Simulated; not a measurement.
**Run report: HfTe$_{2}$, single-point calculation**

- system: HfTe$_{2}$ (slab, 6 atoms in the cell)
- method: DFT PBE+D3(BJ), scalar-relativistic, plane waves, PAW, PAW set soft_1, no spin polarisation

Figures and captions count atoms from 1; the log counts them from 0 in places.

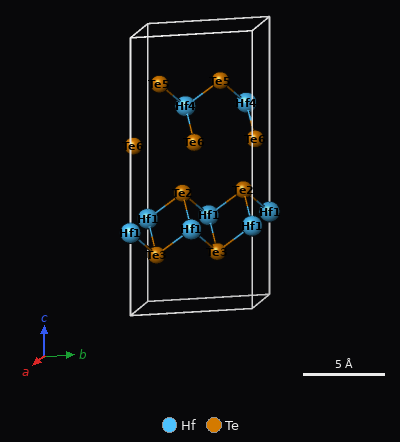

*The input geometry (ball-and-stick view of the 1 × 2 repeat of the cell, with the vacuum cut short, seen slightly off an axis; atoms are numbered from 1 in the order of the input).*

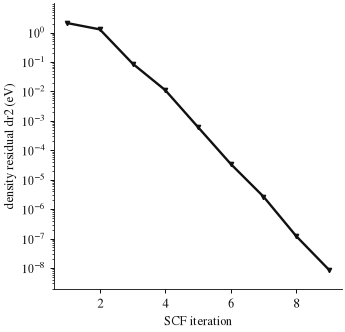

*Convergence of the self-consistent field: density residual dr2 against the SCF iteration.*

The residual falls at every step.

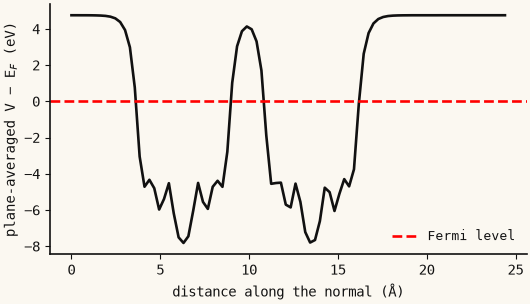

*Plane average of the electrostatic potential energy of an electron across the cell, from the Fermi level.*

The vacuum level lies 4.75 eV above the Fermi level.

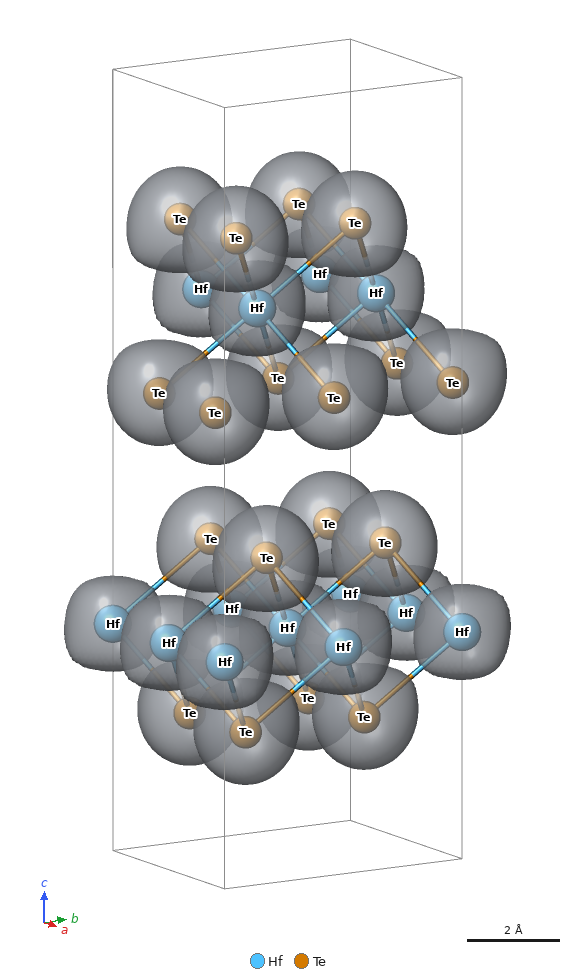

*Isosurface of the valence charge density (pseudo) at 0.4 e/Å³ (grey), seen slightly off an axis. Sticks mark near contacts.*

At this value the density breaks into separate islands; it holds about 85 % of the electrons treated as valence (semicore included). It is pinched off along the Hf–Te (2.88 Å) contacts. On the grid the lowest density along these lines, outside the cores, is 0.34 e/Å³ (Hf–Te, 2.88 Å). Core electrons are frozen (PAW), so the fields are smoothed inside the atomic spheres.

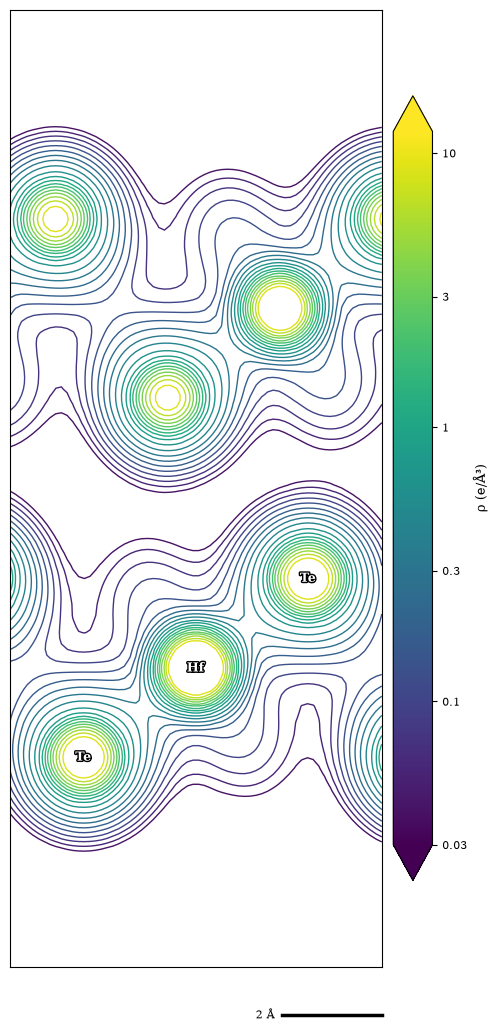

*Valence charge density (pseudo) on the (110) plane of the calculation cell, a cut from vacuum to vacuum.*

Hf–Te (2.88 Å): ρ is about 0.36 e/Å³ halfway. The density dies away to nearly zero in the vacuum.

The input and output of the run follow.

**The input**
```yaml
crystal:
  lattice:
    - [3.9048264397, 0.0, 0.0]
    - [-1.9524132199, 3.3816788942, 0.0]
    - [0.0, 0.0, 24.6799807685]
  atoms:
    - { symbol: Hf, position: [0.0, 0.0, 0.2550648338] }
    - { symbol: Te, position: [0.3333333333, 0.6666666667, 0.3277956519] }
    - { symbol: Te, position: [0.6666666667, 0.3333333333, 0.1823340157] }
    - { symbol: Hf, position: [0.1666666667, 0.6666666667, 0.5476092426] }
    - { symbol: Te, position: [0.5, 1.3333333333, 0.6203400607] }
    - { symbol: Te, position: [0.8333333333, 1.0, 0.4748784245] }
basis:
  ecutwfc: 420
kpoints:
  mp_grid: { grid: [9, 9, 1] }
hamiltonian:
  xc: pbe
  pseudopotentials: { kind: paw, paw: { folder: soft_1 } }
  dispersion: d3bj
scf:
  occupations: { method: gaussian, width: 0.1 }
output:
  forces: true
  eigenvalues: true
  write_density: true
  write_potential: true
  elf: true
  volumetric_format: npy
efield:
  axis: 3
  dipole_correction: true
  ramp_width: 0.04
```

Launched with:
```bash
dft run input.yaml --threads 2 --pin off --max-ram 6144MiB --backend cpu --events-out ev --progress --plain --runs-dir out
```

**The program's output**
```
Engine: dft, x86_64-unknown-linux-gnu
Pseudopotentials: kind: paw
Pseudopotential: Hf, paw, valence charge 26, recommended cutoff 420 eV (normal), [file]
Pseudopotential: Te, paw, valence charge 16, recommended cutoff 420 eV (normal), [file]
Functional definition: PBE
  parameter kappa = 0.804
  parameter beta = 0.06672455060314922
  exchange = pbe_x(kappa = kappa, mu = beta*pi^2/3)
  correlation = pbe_c(beta = beta)
Crystal: 6 atoms, lattice volume = 325.896 Å³
Basis set: ecut = 420 eV, 6479 PW (Γ), exchange–correlation on 54×54×360 points (8 copies of the dense FFT grid, shifted against one another)
Bands: 70, of which v1, the nominal top of the filled ones, is band 58 counted from 1 (57 counted from 0)
Symmetry: 1 space group operations
k-points: 41 of 81 (time reversal used)
Non-local potential: Hf, projectors of the file, l = 0: 3, l = 1: 2, l = 2: 2, l = 3: 3
Non-local potential: Te, projectors of the file, l = 0: 2, l = 1: 2, l = 2: 2, l = 3: 1
PAW form: soft (Blöchl's): semilocal exchange-correlation on the pseudo side does not see the compensation charge
PAW one-centre angular grid: Hf, 590 points (default); XC on 64 Gauss nodes
PAW one-centre angular grid: Te, 590 points (default); XC on 64 Gauss nodes
Initial density: superposition of atomic densities (neutral atoms: chi_scale 0, normalization atom)
Initial wavefunctions: pseudopotential atomic-orbital guess
Functional: x = pbe(κ = 0.804, μ = 0.2195149727645171), c = pbe(β = 0.06672455060314922)
iter 1 solved again at ethr=1.82e-3 eV; its pass at ethr=3.10e-3 eV (dr2=2.11e0 eV) is discarded
SCF iter   1: F=—  HF=-59372.124524 eV  |F-HF|=—  |Δ(HF+E_count)|=         —  Δρ=2.14e-2  dr2=2.10e0  ethr=1.82e-3  p=0.000 e·Å  D=9.10e-7 V/Å  ΔV_dip=-0.00 eV  dr2_dipole=2.35e-10  V_vac-E_F(+/−)=5.57/5.57 eV  ⟨swp⟩=1.3  Hψ=14768  notcnv=0
efield: sawtooth ramp at fractional position 0.8813 (placed from the atoms, in the widest stretch of the axis that holds none; the zero of the levels goes with the place), width 0.0400; the density the first Hamiltonian is built on has a dipole p = 0.000 e·Å; the dipole correction subtracts the counter field D = 9.10e-7 V/Å, which shifts the + side's vacuum level by -0.00 eV against the − side's; the planar-averaged density in the ramp window peaks in size at 6.5e-6 e/Å³
preconditioner: auto → LDOS  [metal: Δε(μ)=0.027 eV  Ē_g=11.158 eV  σ=0.100 eV  W_gap=0.15  n_scr=84 (ndim 8)  ℏωp=15.9 eV  f_vac=0.433  D(μ)=1.24/eV (n_scr^D=6)  β→1.0]
SCF iter   2: F=—  HF=-59372.117043 eV  |F-HF|=—  |Δ(HF+E_count)|=   7.48e-3  Δρ=1.54e-2  dr2=1.28e0  ethr=1.81e-3  p=-0.000 e·Å  D=-2.10e-4 V/Å  ΔV_dip=0.01 eV  dr2_dipole=6.18e-6  V_vac-E_F(+/−)=4.14/4.14 eV  ⟨swp⟩=4.0  Hψ=8089  notcnv=0  defer=136
SCF iter   3: F=—  HF=-59371.682980 eV  |F-HF|=—  |Δ(HF+E_count)|=   4.34e-1  Δρ=4.53e-3  dr2=8.82e-2  ethr=1.10e-3  p=0.000 e·Å  D=1.54e-4 V/Å  ΔV_dip=-0.00 eV  dr2_dipole=5.71e-8  V_vac-E_F(+/−)=4.85/4.85 eV  ⟨swp⟩=3.1  Hψ=5807  notcnv=0  defer=202
SCF iter   4: F=—  HF=-59371.644522 eV  |F-HF|=—  |Δ(HF+E_count)|=   3.85e-2  Δρ=1.59e-3  dr2=1.10e-2  ethr=7.60e-5  p=-0.000 e·Å  D=-8.42e-6 V/Å  ΔV_dip=0.00 eV  dr2_dipole=4.84e-8  V_vac-E_F(+/−)=4.81/4.81 eV  ⟨swp⟩=2.0  Hψ=5391  notcnv=0  defer=225
SCF iter   5: F=—  HF=-59371.641645 eV  |F-HF|=—  |Δ(HF+E_count)|=   2.88e-3  Δρ=4.28e-4  dr2=6.10e-4  ethr=9.45e-6  p=-0.000 e·Å  D=-1.98e-6 V/Å  ΔV_dip=0.00 eV  dr2_dipole=2.60e-8  V_vac-E_F(+/−)=4.75/4.75 eV  ⟨swp⟩=2.1  Hψ=4758  notcnv=0  defer=225
SCF iter   6: F=—  HF=-59371.641869 eV  |F-HF|=—  |Δ(HF+E_count)|=   2.24e-4  Δρ=1.28e-4  dr2=3.42e-5  ethr=5.26e-7  p=0.000 e·Å  D=2.92e-6 V/Å  ΔV_dip=-0.00 eV  dr2_dipole=8.13e-10  V_vac-E_F(+/−)=4.75/4.75 eV  ⟨swp⟩=2.1  Hψ=3446  notcnv=0  defer=225
SCF iter   7: F=—  HF=-59371.641933 eV  |F-HF|=—  |Δ(HF+E_count)|=   6.37e-5  Δρ=3.91e-5  dr2=2.66e-6  ethr=2.95e-8  p=-0.000 e·Å  D=-6.18e-7 V/Å  ΔV_dip=0.00 eV  dr2_dipole=1.34e-12  V_vac-E_F(+/−)=4.75/4.75 eV  ⟨swp⟩=2.0  Hψ=4551  notcnv=0  defer=228
SCF iter   8: F=—  HF=-59371.641938 eV  |F-HF|=—  |Δ(HF+E_count)|=   5.30e-6  Δρ=6.03e-6  dr2=1.21e-7  ethr=2.30e-9  p=0.000 e·Å  D=8.46e-7 V/Å  ΔV_dip=-0.00 eV  dr2_dipole=1.10e-9  V_vac-E_F(+/−)=4.75/4.75 eV  ⟨swp⟩=2.0  Hψ=3961  notcnv=0  defer=228
SCF iter   9: F=-59371.641938 eV  HF=-59371.641938 eV  |F-HF|=1.26e-8  |Δ(HF+E_count)|=   8.83e-8  Δρ=1.71e-6  dr2=8.70e-9  ethr=8.62e-11  p=0.000 e·Å  D=6.85e-7 V/Å  ΔV_dip=-0.00 eV  dr2_dipole=7.37e-10  V_vac-E_F(+/−)=4.75/4.75 eV  ⟨swp⟩=18.9  Hψ=26195  notcnv=0
SCF 1 converged in 9 iterations: F = -59371.641938 eV  dr2 = 8.70e-9
  greatest PAW one-centre occupation: 0.998 electrons in one spin orbital (limit 2), on the Hf atom at site 3 (counted from 0), in its partial waves of l = 0
WARN: The output density's exchange-correlation potential varies sharply where the density is thin. Do not read a vacuum level from v_tot or v_xc, or from such a field of the output density. On a cell that repeats whose density bears no net charge and no dipole along the vacuum's axis use v_es (v_loc + v_h of the components); under efield.dipole_correction with no amplitude use v_es + v_field, which holds any external_charges[].barrier, or the levels of the report's work_function block, which leave it out; under a non-zero efield.amplitude the vacuum is tilted and has no level; on a cell that repeats and bears such a dipole with no correction it is tilted too, and efield.dipole_correction with no amplitude gives each side of its ramp a level where efield: is served; in a cell that repeats whose density bears a net charge (total_charge, or a fill off its count) it is curved and has none; of a slab under crystal.periodic whose density bears no net charge use v_es, which has a level on each side, short of where the two are joined; of another it falls or rises all the way out and has none; of a slab beside external_charges read slab_vacuum_level instead, which it has where they leave it neutral. The grid or the basis barely resolves most such structure, and the values can differ between equally converged runs; as a rule a tighter scf.convergence.dr2_threshold does not remove it. Where the density itself ripples (under the LDA too) a higher basis.ecutwfc lessens it. The files hold the spikes' plane waves up to the density's cutoff. Files: v_tot_of_output_density and the like, and their columns of v_z.tsv (output.write_potential); v_xc_of_output_density and the like, and their columns of v_comp_z.tsv (output.write_potential_components). Measured: with its Gaussian average of σ = 0.25 Å subtracted twice, the exchange-correlation potential is over 0.1 eV at 23 of the grid points where the equally averaged density (valence and model cores) is under 1e-3 e/Å³, and 0.183 eV at the most among them, at an averaged density of 2.5e-8 e/Å³. The input density's (outcome.potential() and, of a run that writes arrays, v_tot and v_xc) is over 0.1 eV, so measured, at 8 points of its own thin density, 0.119 eV at the most. See output.write_potential in the manual, Limitations
SCF converged after 9 iterations
Free energy (F): -59371.641938 eV
Harris-Foulkes:  -59371.641938 eV  (|F-HF|=1.26e-8)
Internal energy: -59371.627940 eV  (E = F + TS)
E sigma→0 (E₀):  -59371.634939 eV
Entropy (-TS):   -0.013998 eV (-2.333 meV/atom)
Fermi energy:    3.869436 eV
Dipole field:    D = 0.000029 V/Å  (p = 0.000053 e·Å, saw-weighted, corrected)
Work function:   Φ+ = 4.7521 eV   Φ− = 4.7528 eV
Levels:          The Fermi level and band energies are counted from a zero that moves with the ramp; work functions are not
--- Per-component energies (eV) ---
  E_band       = -2137.016253
  E_kinetic    = 1500.226524
  E_local      = -103698.620771  (includes V_loc(G=0)·N_el)
  E_nonlocal   = 386.238151
  E_hartree    = 51148.704702
  E_xc         = -1019.813681
  E_vxc        = -913.444573  (∫ρ·V_xc dr)
  E_paw        = -34083.925526  (= ΣΔE_a)
  E_vpaw       = -1708.828440  (= ΣTr[D̂ρ^β])
  E_aug_tail   = 0.000523  (compensation charges beyond the density's cutoff)
  E_efield     = 0.000000  (sawtooth field / dipole correction)
  E_vefield    = 0.000000  (∫n·V_field dr)
  E_ewald      = 26397.696116
  E_disp       = -2.133980  (pairwise vdW)
  E_smearing   = -0.013998  (= −TS)
  E_closure    = -0.000000  (closes the sum)
  Σ components = -59371.641938   (vs F -59371.641938, Δ=0.00e0)
--- Forces (eV/Å), atoms counted from 1 ---
  atom   1  Hf     0.00747580    -0.00264454     0.05351265
  atom   2  Te    -0.01786189    -0.01263944     0.04231468
  atom   3  Te    -0.00683692    -0.00142170     0.01634460
  atom   4  Hf    -0.00747590     0.00264464    -0.05351253
  atom   5  Te     0.00683738     0.00142234    -0.01632345
  atom   6  Te     0.01786136     0.01263967    -0.04233403
  max |Σ_I F_I| component: 1.92e-6 eV/Å
--- Band table (eV; the first three rows and the last of 41) ---
  k-point 0: bands = ["-58.9447", "-58.9446", "-32.4787", "-32.4785", "-32.4773", "-32.4772", "-32.4598", "-32.4590", "-32.4579", "-32.4577", "-32.4498", "-32.4490", "-32.4487", "-32.4487", "-32.4486", "-32.4486", "-32.4267", "-32.4267", "-32.4265", "-32.4265", "-32.4150", "-32.4150", "-27.5304", "-27.5303", "-27.5247", "-27.5246", "-27.5235", "-27.5234", "-8.9129", "-8.9125", "-8.8877", "-8.8876", "-8.8874", "-8.8872", "-8.8727", "-8.8726", "-8.8725", "-8.8724", "-8.8679", "-8.8677", "-8.8677", "-8.8674", "-8.1868", "-8.0945", "-7.2114", "-7.0710", "-0.9656", "-0.4818", "1.9449", "1.9759", "1.9810", "1.9849", "1.9946", "2.8748", "4.3449", "4.3902", "4.4006", "4.4408", "4.7578", "4.9075", "4.9085", "4.9096", "4.9126", "5.0759", "7.8096", "8.0270", "8.0751", "8.0842", "8.1281", "8.1720"]
  k-point 1: bands = ["-58.9444", "-58.9443", "-32.4786", "-32.4784", "-32.4768", "-32.4767", "-32.4598", "-32.4591", "-32.4580", "-32.4579", "-32.4494", "-32.4487", "-32.4487", "-32.4486", "-32.4480", "-32.4480", "-32.4269", "-32.4269", "-32.4265", "-32.4265", "-32.4146", "-32.4146", "-27.5335", "-27.5335", "-27.5275", "-27.5275", "-27.5266", "-27.5265", "-8.9111", "-8.9108", "-8.8889", "-8.8887", "-8.8859", "-8.8855", "-8.8741", "-8.8738", "-8.8723", "-8.8721", "-8.8701", "-8.8698", "-8.8678", "-8.8675", "-8.0517", "-7.9597", "-7.1578", "-7.0244", "-0.8061", "-0.3341", "1.2863", "1.5256", "2.0099", "2.0222", "2.4780", "3.0484", "3.1502", "3.2174", "3.8014", "3.8300", "4.7183", "4.8283", "5.3664", "5.4710", "5.4881", "5.6727", "7.3838", "7.4980", "7.9538", "8.0127", "8.1852", "8.4143"]
  k-point 2: bands = ["-58.9439", "-58.9438", "-32.4787", "-32.4785", "-32.4755", "-32.4755", "-32.4599", "-32.4593", "-32.4582", "-32.4581", "-32.4489", "-32.4488", "-32.4485", "-32.4478", "-32.4465", "-32.4465", "-32.4275", "-32.4275", "-32.4265", "-32.4265", "-32.4137", "-32.4137", "-27.5584", "-27.5584", "-27.5321", "-27.5320", "-27.5200", "-27.5200", "-8.9071", "-8.9069", "-8.8921", "-8.8918", "-8.8831", "-8.8827", "-8.8763", "-8.8760", "-8.8730", "-8.8727", "-8.8718", "-8.8716", "-8.8670", "-8.8668", "-7.6820", "-7.5918", "-7.0115", "-6.8991", "-0.3830", "0.0061", "0.6536", "0.8700", "1.5506", "1.5868", "2.0318", "2.0513", "2.6457", "2.9763", "3.2313", "3.2651", "4.3510", "4.4506", "5.7418", "5.9860", "6.0104", "6.1092", "7.1040", "7.4538", "7.8993", "7.9765", "8.7607", "8.9883"]
  k-point 40: bands = ["-58.9429", "-58.9428", "-32.4774", "-32.4774", "-32.4752", "-32.4750", "-32.4612", "-32.4607", "-32.4572", "-32.4570", "-32.4485", "-32.4485", "-32.4469", "-32.4464", "-32.4444", "-32.4443", "-32.4281", "-32.4281", "-32.4266", "-32.4266", "-32.4121", "-32.4121", "-27.5967", "-27.5967", "-27.5451", "-27.5450", "-27.5075", "-27.5074", "-8.9015", "-8.9013", "-8.8975", "-8.8972", "-8.8848", "-8.8845", "-8.8757", "-8.8755", "-8.8720", "-8.8718", "-8.8705", "-8.8702", "-8.8657", "-8.8655", "-6.9260", "-6.8641", "-6.6788", "-6.6264", "-0.7058", "-0.5953", "0.1248", "0.2967", "0.9581", "1.3059", "1.5824", "1.6209", "2.0095", "2.1502", "2.2329", "2.4098", "4.4457", "4.6365", "6.0285", "6.1739", "6.6155", "6.6412", "7.2604", "7.5397", "8.0262", "8.3553", "8.4448", "8.9126"]
```

**Results in brief**

```csv
quantity,value
outcome,converged
electrons treated,116
free energy,−59371.6419 eV
"work function, top face",4.75 eV
"work function, bottom face",4.75 eV
Fermi energy,3.869 eV
gap on the k-point mesh,none (metallic)
work function (upper face),4.75 eV
largest force (length of the vector),0.054 eV/Å
hardware,"2 threads of Intel Xeon (Sapphire Rapids), 32 GiB of memory available, shared host"
wall time,41 s (CPU time 81 s)
peak memory,1.1 GiB
```

Warnings of the run: the exchange-correlation potential is rough where the density is thin. Spin–orbit coupling is left out, which matters for Hf.
